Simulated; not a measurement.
**RPA@PBE/cc-pVDZ run of GeHCl3 (SMILES [Cl][GeH]([Cl])[Cl])**

Aim: the vertical ionisation energy of GeHCl3 at RPA@PBE/cc-pVDZ, from 2 runs. 

The results are computed with an electronic-structure code.

61 further runs of the same task are left out: 12 that didn't finish, 49 set aside as unsound or not needed. Runs told in other sessions of the task aren't counted.

## Step 1: The structure to begin with

GeHCl3 has 5 atoms, charge 0, and is taken as a singlet. SMILES: `[Cl][GeH]([Cl])[Cl]`. The coordinates come from a PBE0-D4/def2-TZVP relaxation.

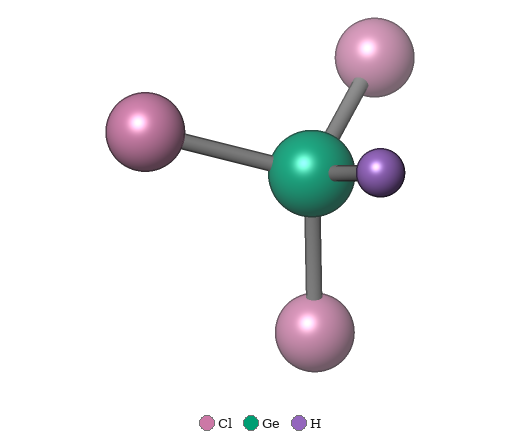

Viewed from a chosen angle; chlorine pink, germanium teal, hydrogen purple.

## Step 2: A single-point energy at RPA@PBE/cc-pVDZ

The input, input.yaml:

```yaml
crystal:
  periodic: [false, false, false]
  atoms:
    - {symbol: Cl, position_ang: [-1.177700, -0.012800, 1.700700]}
    - {symbol: Ge, position_ang: [0.102400, 0.090600, 0.006200]}
    - {symbol: Cl, position_ang: [1.117900, -1.767600, -0.185300]}
    - {symbol: Cl, position_ang: [-1.095100, 0.385600, -1.725800]}
    - {symbol: H, position_ang: [1.102600, 1.230700, 0.163000]}
basis:
  gaussian:
    orbitals: cc-pVDZ
correlation:
  method: rpa
  frozen_orbitals: {Cl: 5, Ge: 9, H: 0}
accuracy: high
hamiltonian:
  xc: {name: PBE}
```

Started as:

```sh
$ dft run input.yaml --threads 1 --pin off --max-ram 3480MiB --events-out events.jsonl --progress --plain --runs-dir runs
```

Log:

```text
Warning: RAYON_NUM_THREADS=1 ignored (pool sized by the plan → 1); use --threads N
Functional definition: PBE
  name "PBE"
  parameter kappa = 0.804
  parameter beta = 0.06672455060314922
  exchange = pbe_x(kappa = kappa, mu = beta*pi^2/3)
  correlation = pbe_c(beta = beta)
1925 factors; integrals over basis functions are off by at most 4.6e-9 eV
mean field evaluation 1: about -94080.3463 eV, gradient 2.0e1 eV
mean field evaluation 2: about -94080.3476 eV, gradient 2.0e1 eV
mean field evaluation 4: about -94081.2523 eV, gradient 5.5e0 eV
mean field evaluation 8: about -94081.3495 eV, gradient 3.1e-2 eV
mean field evaluation 16: about -94081.3495 eV, gradient 5.9e-7 eV
mean field -94081.34948655 eV, -3457.4258230015 hartree, gradient 5.4e-8 eV, S^2 0.000000; 0 other end points of the search recorded, 0 dependent functions left out
24 core orbitals not correlated: weight in the atoms' cores, before any rotation towards them, 1.000 or more for the frozen orbitals, at most 0.000 for the correlated occupied ones
reference -94002.20908309 eV, -3454.5174668179 hartree; 18, 18 occupied and 44, 44 virtual orbitals, 1925 factors
Total energy: -94024.60390993 eV, -3455.3404615244 hartree
```

Run time: 25 s. Hardware: 1 thread of Arm Neoverse N1, shared host; peak memory 0.28 GiB.

## Step 3: The doublet cation

The input, molecule.yaml:

```yaml
crystal:
  periodic: [false, false, false]
  atoms:
    - {symbol: Cl, position_ang: [-1.177700, -0.012800, 1.700700]}
    - {symbol: Ge, position_ang: [0.102400, 0.090600, 0.006200]}
    - {symbol: Cl, position_ang: [1.117900, -1.767600, -0.185300]}
    - {symbol: Cl, position_ang: [-1.095100, 0.385600, -1.725800]}
    - {symbol: H, position_ang: [1.102600, 1.230700, 0.163000]}
basis:
  gaussian:
    orbitals: cc-pVDZ
total_charge: 1
magnetization:
  spin_polarized: true
  initial_magnetization: 1
hamiltonian:
  xc: {name: PBE}
correlation:
  method: rpa
  frozen_orbitals: {Cl: 5, Ge: 9, H: 0}
accuracy: high
```

Started as:

```sh
$ dft run molecule.yaml --threads 1 --pin off --max-ram 3480MiB --events-out events.jsonl --progress --plain --runs-dir runs
```

Log:

```text
Warning: RAYON_NUM_THREADS=1 ignored (pool sized by the plan → 1); use --threads N
[... 6 set-up lines as earlier in the session ...]
1924 factors; integrals over basis functions are off by at most 4.6e-9 eV
mean field evaluation 1: about -94069.1755 eV, gradient 1.6e1 eV
mean field evaluation 2: about -94069.1759 eV, gradient 1.6e1 eV
mean field evaluation 4: about -94069.5747 eV, gradient 9.6e0 eV
mean field evaluation 8: about -94070.5109 eV, gradient 1.8e0 eV
mean field evaluation 16: about -94070.5418 eV, gradient 1.3e-3 eV
mean field evaluation 32: about -94070.5418 eV, gradient 2.8e-8 eV
mean field evaluation 64: about -94070.4107 eV, gradient 2.8e0 eV
mean field evaluation 96: about -94070.3856 eV, gradient 8.0e-1 eV
mean field evaluation 128: about -94070.5343 eV, gradient 1.9e-1 eV
mean field -94070.54175411 eV, -3457.0286461602 hartree, gradient 2.8e-8 eV, S^2 0.751560; 12 other end points of the search recorded, 0 dependent functions left out
24 core orbitals not correlated: weight in the atoms' cores, before any rotation towards them, 1.000 or more for the frozen orbitals, at most 0.000 for the correlated occupied ones
reference -93990.01997208 eV, -3454.0695252502 hartree; 18, 17 occupied and 44, 45 virtual orbitals, 1924 factors
Total energy: -94013.90822160 eV, -3454.9474022279 hartree
```

Wall time 2.2 min (1 thread of Arm Neoverse N1, shared host); peak memory 0.47 GiB.

## Step 4: Summary of results

At RPA@PBE/cc-pVDZ, 24 core orbitals frozen:

| quantity | value |
| --- | --- |
| singlet GeHCl3: total energy | -3455.34046 Eh |
| singlet GeHCl3: RPA correlation energy (valence) | -823.0 mEh |
| doublet cation: total energy | -3454.94740 Eh |
| doublet cation: RPA correlation energy (valence) | -877.9 mEh |
| doublet cation: ⟨S²⟩ of the reference determinant | 0.752 |
| vertical ionisation energy (to the doublet cation) | 10.696 eV |

**Reading.** The vertical ionisation energy comes to 10.70 eV (247 kcal/mol).
